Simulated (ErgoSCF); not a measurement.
# C6H12N2 (triethylenediamine): PBE0/DunningDZ

What is the energy change on altering one bond length of C6H12N2 (triethylenediamine) at PBE0/DunningDZ? 

The results are computed with ErgoSCF 3.8.

10 further runs of the same task are left out: 10 set aside as unsound or not needed.

## 1. The molecule

The species is C6H12N2 (20 atoms), meant as a singlet with charge 0. As SMILES, `C1CN2CCN1CC2`. The shape is that of a GFN2-xTB optimisation. This is one conformer, not always the lowest.

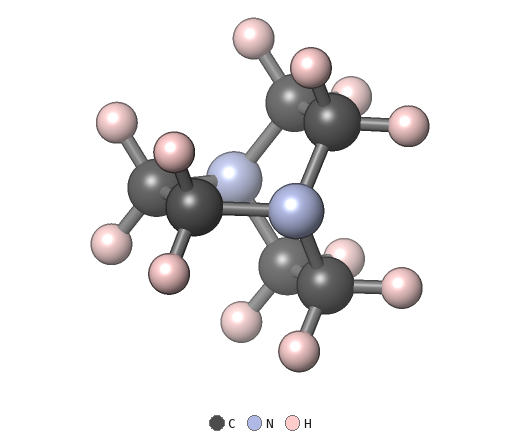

Viewed from a chosen angle; carbon dark grey, nitrogen light blue, hydrogen pink.

## 2. The energy at PBE0/DunningDZ

The input, input.ego:

```
set_nthreads("env")
molecule_inline
C  1.16333430 2.57632032 -0.93985529
C  2.72475830 0.11684177 -1.19797298
N  1.27607536 -2.01184023 -0.21331228
C  -1.07292980 -2.24686546 -1.63449971
C  -2.63501521 0.21321780 -1.37126087
N  -1.27541396 2.01231266 0.21287765
C  -0.86781893 0.90119149 2.70281858
C  0.68950437 -1.56061142 2.44073247
H  2.12165221 3.96031794 0.25405478
H  0.80823586 3.44372351 -2.77865329
H  3.18133503 -0.28740845 -3.16965653
H  4.48980030 0.22540653 -0.13418945
H  -0.58617415 -2.62705946 -3.60376441
H  -2.09958021 -3.87783139 -0.89563570
H  -4.46837081 -0.14503648 -0.49353977
H  -2.95936780 1.10354336 -3.20484323
H  0.10964191 2.29826602 3.86501905
H  -2.71725609 0.54203014 3.54510731
H  -0.35564646 -3.19565916 3.14456096
H  2.47323576 -1.44087838 3.47203160
EOF
XC.type = "GC2"
tmpdir = "."
scf.max_number_of_iterations = 100
basis = "DunningDZ"
scf.output_mulliken_pop = 1
run "PBE0"
```

Run with:

```sh
ergo input.ego
```

Output:

```text
INMA ERGO version 3.8
INMA reading input from file input.ego
INMA C (charge=6.0) 1.163334 2.576320 -0.939855
INMA C (charge=6.0) 2.724758 0.116842 -1.197973
INMA N (charge=7.0) 1.276075 -2.011840 -0.213312
INMA C (charge=6.0) -1.072930 -2.246865 -1.634500
INMA C (charge=6.0) -2.635015 0.213218 -1.371261
INMA N (charge=7.0) -1.275414 2.012313 0.212878
INMA C (charge=6.0) -0.867819 0.901191 2.702819
INMA C (charge=6.0) 0.689504 -1.560611 2.440732
INMA H (charge=1.0) 2.121652 3.960318 0.254055
INMA H (charge=1.0) 0.808236 3.443724 -2.778653
INMA H (charge=1.0) 3.181335 -0.287408 -3.169657
INMA H (charge=1.0) 4.489800 0.225407 -0.134189
INMA H (charge=1.0) -0.586174 -2.627059 -3.603764
INMA H (charge=1.0) -2.099580 -3.877831 -0.895636
INMA H (charge=1.0) -4.468371 -0.145036 -0.493540
INMA H (charge=1.0) -2.959368 1.103543 -3.204843
INMA H (charge=1.0) 0.109642 2.298266 3.865019
INMA H (charge=1.0) -2.717256 0.542030 3.545107
INMA H (charge=1.0) -0.355646 -3.195659 3.144561
INMA H (charge=1.0) 2.473236 -1.440878 3.472032
INMA  type := GC2
INMA  max_number_of_iterations := 100
INMA  basis := DunningDZ
INMA Basis really set to DunningDZ
INMA  output_mulliken_pop := 1
INMA running PBE0
INDF      This is a DFT calculation of type: PBE0
INDF Weighted mixed functional:
INDF               HF exchange:    0.25000
INDF                      Pbex:    0.75000
INDF                      PBEC:    1.00000
INMA Running PBE0
INSC SCF_general constructor, number of basis functions: 104
INSC Min internuclear distance:      2.06348 a.u.  =      1.09195 Angstrom
INSC Max internuclear distance:      8.97648 a.u.  =      4.75015 Angstrom
INSC Euclidean norm of overlap matrix =          7.49985589707  (acc 1.49e-08)
INSC Euclidean norm of invCholFactor after truncation =         46.40367777291
INSC Beginning of SCF cycle 1
INDF Grid for charge 6: 42 radial points, 7680 total, r=21.435897
INDF Grid for charge 7: 42 radial points, 7752 total, r=21.435897
INDF Grid for charge 1: 37 radial points, 3746 total, r=20.545239
INDF Generating GC2 grid Radint = 5e-09 AngInt: [ 6 29 ]
INDF Grid pruned from 106536 to 88127 grid points.
INDF Electrons:  62.0019470   3e-05: xc energy -27.784356 (serial)
INSC nuclearEnergy, energy_2el, energy = 427.802001, 471.658274, -242.062906
INSC Energy   1 =       -242.06290579476
INSC maxabs FDS-SDF is      7.6
INDE PURIFICATION CONVERGED after 54 iterations
INDE E(LUMO) - E(HOMO) >=          0.00496673045 =          0.13515162124 eV
INDE E(LUMO) - E(HOMO) <=          0.00615205497 =          0.16740594491 eV
INSC Beginning of SCF cycle 2
INDF Electrons:  62.0000746   1e-06: xc energy -43.287811 (serial)
INSC nuclearEnergy, energy_2el, energy = 427.802001, 617.312533, -331.412754
INSC Energy   2 =       -331.41275381022
INSC maxabs FDS-SDF is    0.914
INSC using DIIS to get combined Fock matrix, number of iters used for DIIS:  2
INDE PURIFICATION CONVERGED after 42 iterations
INDE E(LUMO) - E(HOMO) >=          0.04825077556 =          1.31297049679 eV
INDE E(LUMO) - E(HOMO) <=          0.06109828226 =          1.66256896537 eV
INSC Beginning of SCF cycle 3
INDF Electrons:  62.0020129   3e-05: xc energy -34.317469 (serial)
INSC nuclearEnergy, energy_2el, energy = 427.802001, 415.768622, -302.782044
INSC Energy   3 =       -302.78204423661  ( diff     28.630709573617878 )
INSC maxabs FDS-SDF is    0.979
INSC restarting DIIS because energy did not improve.
INSC mixing best Fock matrix so far with next one, stepLength =   0.400000
INDE PURIFICATION CONVERGED after 35 iterations
INDE E(LUMO) - E(HOMO) >=          0.26279832318 =          7.15110671090 eV
INDE E(LUMO) - E(HOMO) <=          0.35001300874 =          9.52433921735 eV
INSC Beginning of SCF cycle 4
INDF Electrons:  62.0001648   3e-06: xc energy -39.892532 (serial)
INSC nuclearEnergy, energy_2el, energy = 427.802001, 561.983365, -343.693767
INSC Energy   4 =       -343.69376661677  ( diff    -12.281012806541867 )
INSC maxabs FDS-SDF is    0.423
INSC mixing best Fock matrix so far with next one, stepLength =   0.400000
INSC increased steplength by factor 1.1, stepLength =   0.440000
INDE PURIFICATION CONVERGED after 35 iterations
INDE E(LUMO) - E(HOMO) >=          0.24695276997 =          6.71992724026 eV
INDE E(LUMO) - E(HOMO) <=          0.31042216061 =          8.44701735206 eV
INSC Beginning of SCF cycle 5
INDF Electrons:  62.0002192   4e-06: xc energy -38.854783 (serial)
INSC nuclearEnergy, energy_2el, energy = 427.802001, 544.279123, -344.787730
INSC Energy   5 =       -344.78773039397  ( diff     -1.093963777203840 )
INSC maxabs FDS-SDF is    0.243
INSC mixing best Fock matrix so far with next one, stepLength =   0.440000
INSC increased steplength by factor 1.1, stepLength =   0.484000
INDE PURIFICATION CONVERGED after 36 iterations
INDE E(LUMO) - E(HOMO) >=          0.24826665682 =          6.75567992290 eV
INDE E(LUMO) - E(HOMO) <=          0.34593601006 =          9.41339843108 eV
INSC Beginning of SCF cycle 6
INDF Electrons:  62.0002469   4e-06: xc energy -38.584422 (serial)
INSC nuclearEnergy, energy_2el, energy = 427.802001, 541.117388, -344.844222
INSC Energy   6 =       -344.84422167947  ( diff     -0.056491285497145 )
INSC maxabs FDS-SDF is    0.128
INSC mixing best Fock matrix so far with next one, stepLength =   0.484000
INSC increased steplength by factor 1.1, stepLength =   0.532400
INDE PURIFICATION CONVERGED after 36 iterations
INDE E(LUMO) - E(HOMO) >=          0.25770744377 =          7.01257682442 eV
INDE E(LUMO) - E(HOMO) <=          0.34276117029 =          9.32700663950 eV
INSC Beginning of SCF cycle 7
INDF Electrons:  62.0002589   4e-06: xc energy -38.508431 (serial)
INSC nuclearEnergy, energy_2el, energy = 427.802001, 540.983492, -344.854247
INSC Energy   7 =       -344.85424706763  ( diff     -0.010025388161125 )
INSC maxabs FDS-SDF is   0.0625
INSC mixing best Fock matrix so far with next one, stepLength =   0.532400
INSC increased steplength by factor 1.1, stepLength =   0.585640
INDE PURIFICATION CONVERGED after 34 iterations
INDE E(LUMO) - E(HOMO) >=          0.26322681635 =          7.16276660425 eV
INDE E(LUMO) - E(HOMO) <=          0.31172567236 =          8.48248771392 eV
INSC Beginning of SCF cycle 8
INDF Electrons:  62.0002644   4e-06: xc energy -38.469936 (serial)
INSC nuclearEnergy, energy_2el, energy = 427.802001, 540.924480, -344.856481
INSC Energy   8 =       -344.85648071692  ( diff     -0.002233649294567 )
INSC maxabs FDS-SDF is   0.0272
INSC using DIIS to get combined Fock matrix, number of iters used for DIIS:  1
INDE PURIFICATION CONVERGED after 34 iterations
INDE E(LUMO) - E(HOMO) >=          0.26868878128 =          7.31139424233 eV
INDE E(LUMO) - E(HOMO) <=          0.37116571172 =         10.09993359119 eV
INSC Beginning of SCF cycle 9
INDF Electrons:  62.0002677   4e-06: xc energy -38.441284 (serial)
INSC nuclearEnergy, energy_2el, energy = 427.802001, 540.898369, -344.856957
INSC Energy   9 =       -344.85695691670  ( diff     -0.000476199773402 )
INSC maxabs FDS-SDF is  0.00151
INSC using DIIS to get combined Fock matrix, number of iters used for DIIS:  2
INDE PURIFICATION CONVERGED after 35 iterations
INDE E(LUMO) - E(HOMO) >=          0.26879602262 =          7.31431242799 eV
INDE E(LUMO) - E(HOMO) <=          0.37128456635 =         10.10316779038 eV
INSC Beginning of SCF cycle 10
INDF Electrons:  62.0002669   4e-06: xc energy -38.443466 (serial)
INSC nuclearEnergy, energy_2el, energy = 427.802001, 540.894442, -344.856963
INSC Energy  10 =       -344.85696328578  ( diff     -0.000006369078505 )
INSC maxabs FDS-SDF is 0.000254
INSC using DIIS to get combined Fock matrix, number of iters used for DIIS:  3
INDE PURIFICATION CONVERGED after 35 iterations
INDE E(LUMO) - E(HOMO) >=          0.26893881969 =          7.31819813412 eV
INDE E(LUMO) - E(HOMO) <=          0.37142952245 =         10.10711224687 eV
INSC Beginning of SCF cycle 11
INDF Electrons:  62.0002669   4e-06: xc energy -38.443885 (serial)
INSC nuclearEnergy, energy_2el, energy = 427.802001, 540.904479, -344.856963
INSC Energy  11 =       -344.85696339674  ( diff     -0.000000110961651 )
INSC maxabs FDS-SDF is 0.000284
INSC using DIIS to get combined Fock matrix, number of iters used for DIIS:  4
INDE PURIFICATION CONVERGED after 35 iterations
INDE E(LUMO) - E(HOMO) >=          0.26885166990 =          7.31582666743 eV
INDE E(LUMO) - E(HOMO) <=          0.37134235997 =         10.10474043507 eV
INSC Beginning of SCF cycle 12
INDF Electrons:  62.0002669   4e-06: xc energy -38.443553 (serial)
INSC nuclearEnergy, energy_2el, energy = 427.802001, 540.898784, -344.856964
INSC Energy  12 =       -344.85696380906  ( diff     -0.000000412318286 )
INSC maxabs FDS-SDF is    1e-05
INSC using DIIS to get combined Fock matrix, number of iters used for DIIS:  5
INDE PURIFICATION CONVERGED after 35 iterations
INDE E(LUMO) - E(HOMO) >=          0.26885919170 =          7.31603134601 eV
INDE E(LUMO) - E(HOMO) <=          0.37134844899 =         10.10490612550 eV
INSC Beginning of SCF cycle 13
INDF Electrons:  62.0002669   4e-06: xc energy -38.443585 (serial)
INSC nuclearEnergy, energy_2el, energy = 427.802001, 540.899272, -344.856964
INSC Energy  13 =       -344.85696381019  ( diff     -0.000000001132776 )
INSC maxabs FDS-SDF is  2.6e-06
INSC using DIIS to get combined Fock matrix, number of iters used for DIIS:  6
INDE PURIFICATION CONVERGED after 35 iterations
INDE E(LUMO) - E(HOMO) >=          0.26885816906 =          7.31600351858 eV
INDE E(LUMO) - E(HOMO) <=          0.37134780046 =         10.10488847828 eV
INSC Beginning of SCF cycle 14
INDF Electrons:  62.0002669   4e-06: xc energy -38.443573 (serial)
INSC nuclearEnergy, energy_2el, energy = 427.802001, 540.899017, -344.856964
INSC Energy  14 =       -344.85696381029  ( diff     -0.000000000098908 )
INSC maxabs FDS-SDF is 9.67e-07
INSC using DIIS to get combined Fock matrix, number of iters used for DIIS:  7
INDE PURIFICATION CONVERGED after 35 iterations
INDE E(LUMO) - E(HOMO) >=          0.26885808614 =          7.31600126233 eV
INDE E(LUMO) - E(HOMO) <=          0.37134759292 =         10.10488283086 eV
INSC Beginning of SCF cycle 15
INDF Electrons:  62.0002669   4e-06: xc energy -38.443574 (serial)
INSC nuclearEnergy, energy_2el, energy = 427.802001, 540.899055, -344.856964
INSC Energy  15 =       -344.85696381030  ( diff     -0.000000000012847 )
INSC maxabs FDS-SDF is 4.74e-08
RESC CONVERGED after  15 iterations.
RESC FINAL ENERGY:       -344.85696381030
TISC Main SCF loop took    110.03 usr cpu s       0.46 sys cpu s     110.50 wall s
INSC SCF: dipole_moment_x [atomic units] =       0.00013954
INSC SCF: dipole_moment_y [atomic units] =      -0.00003779
INSC SCF: dipole_moment_z [atomic units] =       0.00026417
INSC Sum of Mulliken charges (electrons):      62.0000000
INSC Mulliken charge of atom 0 =      -0.4438159
INSC Mulliken charge of atom 1 =      -0.4436553
INSC Mulliken charge of atom 2 =      -0.0816020
INSC Mulliken charge of atom 3 =      -0.4439912
INSC Mulliken charge of atom 4 =      -0.4437535
INSC Mulliken charge of atom 5 =      -0.0820084
INSC Mulliken charge of atom 6 =      -0.4439798
INSC Mulliken charge of atom 7 =      -0.4440909
INSC Mulliken charge of atom 8 =       0.2355839
INSC Mulliken charge of atom 9 =       0.2355689
INSC Mulliken charge of atom 10 =       0.2355653
INSC Mulliken charge of atom 11 =       0.2355709
INSC Mulliken charge of atom 12 =       0.2355867
INSC Mulliken charge of atom 13 =       0.2354803
INSC Mulliken charge of atom 14 =       0.2355060
INSC Mulliken charge of atom 15 =       0.2354687
INSC Mulliken charge of atom 16 =       0.2358025
INSC Mulliken charge of atom 17 =       0.2355783
INSC Mulliken charge of atom 18 =       0.2355440
INSC Mulliken charge of atom 19 =       0.2356414
INSC Sum of Mulliken atomic charges:      -0.0000000
```

It took 1.9 min on 1 thread of Arm Neoverse V1, shared host; peak memory 0.26 GiB.

(Continued in part 2 of 2.)
